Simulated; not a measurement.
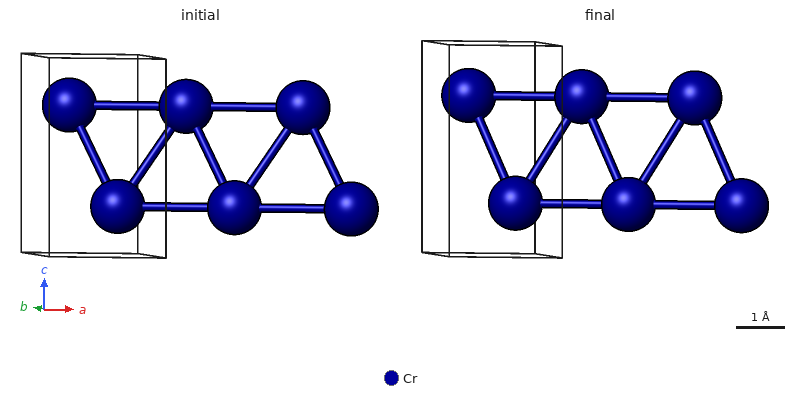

The structure of crystalline Cr (built on the hcp type) (coarse preliminary run) before (left) and after (right) a relaxation, at one scale.

The picture is a ball-and-stick view of the cell of the calculation, repeated 3 × 1 × 1 with one cell outlined, seen from a free direction.

All numbers below come from DFT PBE, scalar-relativistic, plane waves, PAW. (plane-wave cutoff 600 eV; k-point mesh 8 × 8 × 6; occupations gaussian; smearing width 0.05 eV; collinear spin; cell and atoms relaxed; force threshold 0.03 eV/Å; at most 60 steps)

Describe what moved and what it gained.

After 6 accepted moves (8 points after the start) the energy has fallen by 46.2 meV per atom. All forces vanish by symmetry, so only the cell relaxes. The pressure goes from −1.18 to 0.00 GPa. At 2 points the geometry stayed and the basis and grid were re-selected for the new cell (energy shift of 0.1 meV per atom at most each time). No atom moves by more than 0.005 Å relative to the cell. The volume changes by −0.2 %, with a = b 2.566 → 2.483 Å (−3.2 %), c 4.190 → 4.463 Å (+6.5 %). Near-neighbour distances that change, for instance: Cr–Cr 2.566 → 2.652 Å, Cr–Cr 2.566 → 2.483 Å. The space group stays P6_3/mmc (No. 194). The program noted that the starting moments weren't kept. The run took about 50 core-seconds on a shared host.
